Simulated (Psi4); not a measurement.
C₂N₂, SMILES [C-]#[N+][N+]#[C-], geometry in Å:

```xyz
4

C      0.0000     0.0000    -1.8215
N      0.0000     0.0000    -0.6358
N      0.0000     0.0000     0.6358
C      0.0000     0.0000     1.8214
```

Unscaled harmonic wavenumbers and double-harmonic intensities, PBE0/6-31G(d), Psi4, at a geometry relaxed at this level, isolated molecule. Modes within 2 cm⁻¹ of each other count as one line, with their intensities summed.

### Which lines are the most intense, and is the structure a minimum?

The most intense lines lie at 2111.6 cm⁻¹ (258.7 km/mol) and 207.5 cm⁻¹ (7.1 km/mol). It has no imaginary mode, so it is a minimum.

```
      cm⁻¹  km/mol
207.5 (×2)     7.1
378.7 (×2)     0.0
    1004.1     0.0
    2111.6   258.7
    2341.9     0.0
```

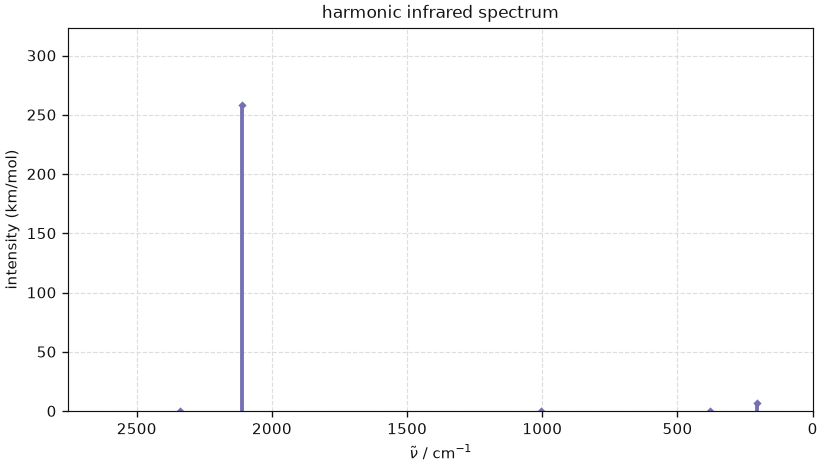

Note: double-zeta basis.

The Psi4 run behind this (4 atoms in its input) took 69 s of wall time on one thread of Intel Xeon Platinum 8259CL (Skylake/Cascade Lake). The host was shared with other jobs.
